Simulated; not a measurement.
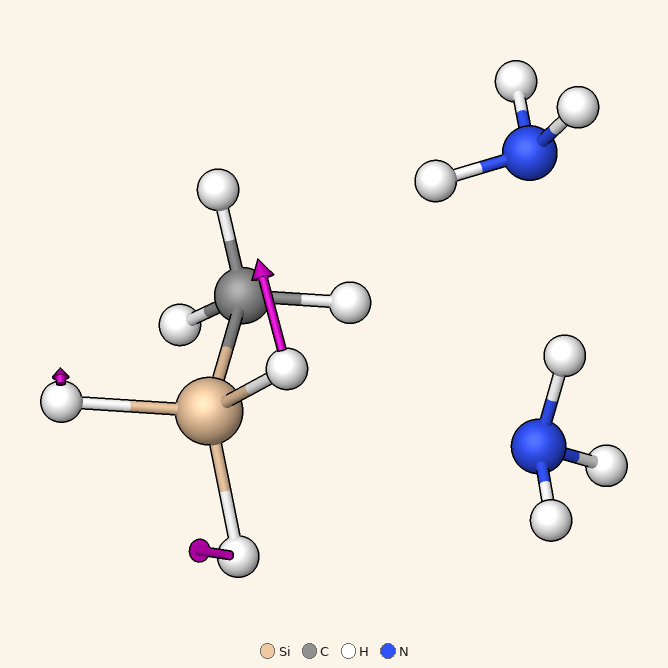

The arrows show one normal mode. Harmonic vibrations computed with RKS PBE0-D4/def2-TZVP at a stationary point of the same level.

Describe the motion.

Mostly H–Si–H bending.

Estimate its harmonic wavenumber.

935 cm⁻¹; it is mode 19 of 42 counted from the lowest.

The PBE0-D4/def2-TZVP vibrational analysis behind this (16 atoms in its input) took 97 s on 8 threads of Arm Neoverse V2. The host was shared, so the time is rough. The program was a development build.
